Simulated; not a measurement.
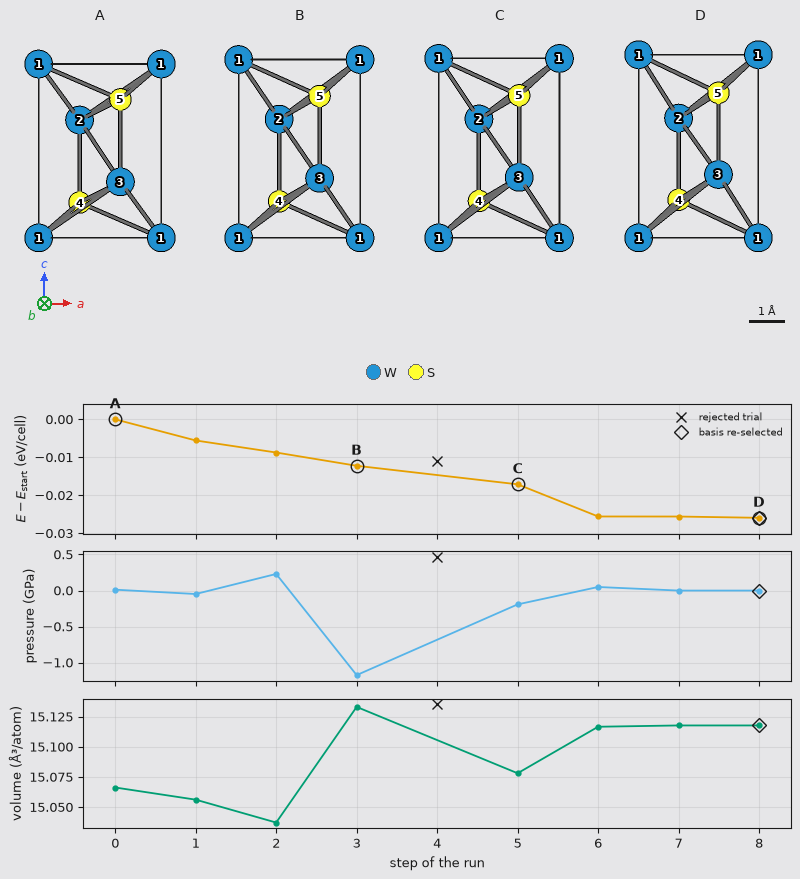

Frames of a relaxation of solid W₃S₂ (built on the A-type sesquioxide_164 type), marked on the history of the run. Style: ball-and-stick. Shown: the cell of the calculation, along the b axis.

Case: A-type sesquioxide type (P-3m1, No. 164).

The calculation used DFT PBE, scalar-relativistic, plane waves, PAW.

Input
```yaml
crystal:
  lattice:
    - [4.1385245699, 0.0, 0.0]
    - [-2.069262285, 3.5840674117, 0.0]
    - [0.0, 0.0, 5.0787128107]
  atoms:
    - { symbol: W, position: [0.0, 0.0, 0.0] }
    - { symbol: W, position: [0.3333333333, 0.6666666667, 0.6777463667] }
    - { symbol: W, position: [0.6666666667, 0.3333333333, 0.3222536333] }
    - { symbol: S, position: [0.3333333333, 0.6666666667, 0.2033775808] }
    - { symbol: S, position: [0.6666666667, 0.3333333333, 0.7966224192] }
basis:
  ecutwfc: 420
kpoints:
  mp_grid: { grid: [12, 12, 8] }
hamiltonian:
  xc: pbe
scf:
  occupations: { method: gaussian, width: 0.1 }
output:
  forces: true
  stress: true
  eigenvalues: true
relax:
  adjacent_minimum: "off"
  f_tol: 0.01
  max_steps: 80
  cell: { stress_tol: 0.05 }
```

Launched with:
```bash
dft run input.yaml --threads 1 --pin off --max-ram 2560MiB --backend cpu --events-out ev --progress --plain --runs-dir out
```

> Describe the path.

The largest moves relative to the cell, 0.13 Å, are those of W2 and W3. W2 goes along −c. Largest moves by element: W 0.13 Å, S 0.02 Å. The drawn cell changes as follows: a = b 4.139 → 4.039 Å (−2.4 %), c 5.079 → 5.351 Å (+5.4 %); the volume changes by +0.3 %. Some distances before and after: W2–S4 2.670 → 2.965 Å, W2–W3 2.995 → 2.855 Å, W1–W2 2.896 → 2.978 Å, W2–S4 (another image) 2.409 → 2.386 Å. The space group stays P-3m1 (No. 164). The energy falls by 25.9 meV per cell of the calculation in 6 accepted moves (8 points after the start). Largest force component: 0.15 eV/Å at the start, 0.0014 eV/Å at the end. Pressure: 0.01 GPa at the start and 0.00 GPa at the end. The line search rejected the trial step at point 4 of the run, counted from 0. At 1 point the geometry stayed and the basis and grid were re-selected for the new cell (energy shift of 0.3 meV per cell of the calculation at most each time). Energy changes below include the shifts from bases selected anew. From step 0 to 3: W atoms move most (0.06 Å), volume +0.4 %, energy −12.2 meV per cell of the calculation. From step 3 to 5: W atoms move most (0.02 Å), volume −0.4 %, energy −4.9 meV per cell of the calculation. From step 5 to 8: W atoms move most (0.05 Å), volume +0.3 %, energy −8.8 meV per cell of the calculation.

| step | E − E(0), meV/atom | largest force component, eV/Å | pressure, GPa | volume, Å³/atom | note |
| --- | --- | --- | --- | --- | --- |
| 0 | 0.00 | 0.1478 | 0.01 | 15.066 |  |
| 1 | -1.11 | 0.0798 | -0.05 | 15.056 |  |
| 2 | -1.75 | 0.0126 | 0.23 | 15.037 |  |
| 3 | -2.45 | 0.0774 | -1.17 | 15.133 |  |
| 4 | -2.17 | 0.1481 | 0.47 | 15.135 | rejected |
| 5 | -3.42 | 0.0774 | -0.19 | 15.078 |  |
| 6 | -5.12 | 0.0095 | 0.05 | 15.117 |  |
| 7 | -5.12 | 0.0014 | 0.00 | 15.118 |  |
| 8 | -5.19 | 0.0014 | 0.00 | 15.118 | same geometry, new basis |

Cost: the PBE cell relaxation behind this (5 atoms in its input) took 2.1 min on one thread of Intel Xeon Platinum 8488C (Sapphire Rapids), with a peak memory of 0.56 GiB. The host was shared with other jobs. The program was a development build.
